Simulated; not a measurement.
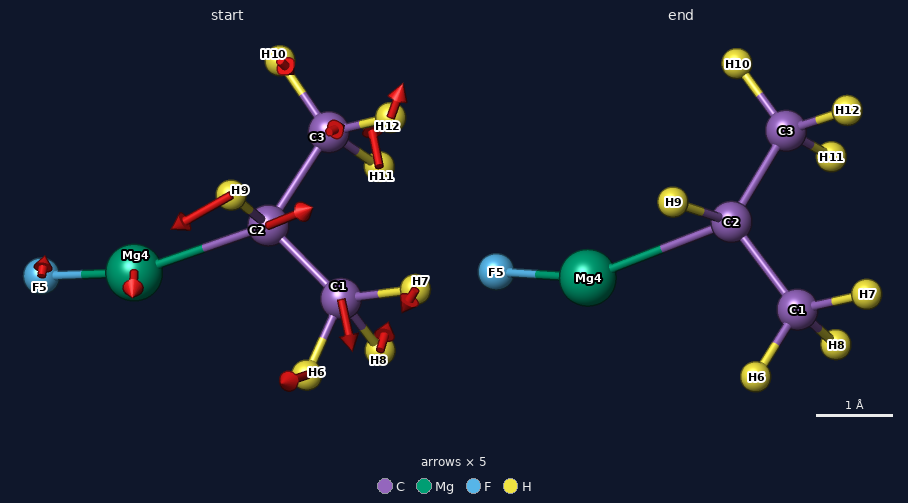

The structure of C₃H₇FMg (multiplicity 3) before (left) and after (right) a relaxation, at one scale. The red arrows give the displacements, 5 times their true length.

The picture is a ball-and-stick view, seen from a free direction.

Computed with UKS BLYP/def2-SVPD.

The input:
```yaml
crystal:
  periodic: [false, false, false]
  atoms:
    - {symbol: C, position_ang: [-0.928599, -0.671235, 0.612170]}
    - {symbol: C, position_ang: [0.062716, 0.294142, 0.251812]}
    - {symbol: C, position_ang: [1.271583, -0.512425, -0.206031]}
    - {symbol: Mg, position_ang: [-0.532627, 2.153085, -0.574572]}
    - {symbol: F, position_ang: [-0.566812, 3.448989, -1.512008]}
    - {symbol: H, position_ang: [-1.920475, -0.209951, 0.967830]}
    - {symbol: H, position_ang: [-0.816181, -1.706345, 1.241491]}
    - {symbol: H, position_ang: [-1.646113, -1.108263, -0.312751]}
    - {symbol: H, position_ang: [0.503939, 0.697579, 1.445973]}
    - {symbol: H, position_ang: [2.233048, 0.122435, -0.390857]}
    - {symbol: H, position_ang: [0.776374, -1.109047, -1.131135]}
    - {symbol: H, position_ang: [1.455038, -1.377123, 0.321718]}
basis:
  gaussian: {orbitals: def2-SVPD, nuclear_model: gaussian}
magnetization: {spin_polarized: true, initial_magnetization: 2}
hamiltonian: {xc: {name: BLYP}}
relax: {f_tol: 0.001, max_steps: 2}
```

Run as
```bash
dft run in.yaml --threads 4 --pin off --events-out ev --progress --plain --max-ram 10444MiB
```

### Describe what moved and what it gained.

The relaxation stopped without meeting its thresholds, so the last structure isn't shown to be converged. The input was poor on purpose: steps. The largest move after the best rigid fit is that of H9, 0.20 Å. Largest moves by element: H 0.20 Å, C 0.20 Å, Mg 0.12 Å, F 0.07 Å. Among the contacts that change: C2–Mg4 2.120 → 2.282 Å, Mg4–F5 1.600 → 1.679 Å, C2–H9 1.335 → 1.258 Å, C1–H7 1.217 → 1.148 Å. Among the angles between lasting bonds that change: H6–C1–H8 82.8° → 103.3°, Mg4–C2–H9 100.2° → 83.5°, C3–C2–H9 99.6° → 114.6°. Over 1 geometry step the energy falls by 2.992 eV. The largest force component goes from 7.1 to 2.7 eV/Å. The run took 6 s on 4 threads of Intel Xeon 6975P-C, with other jobs on the host.
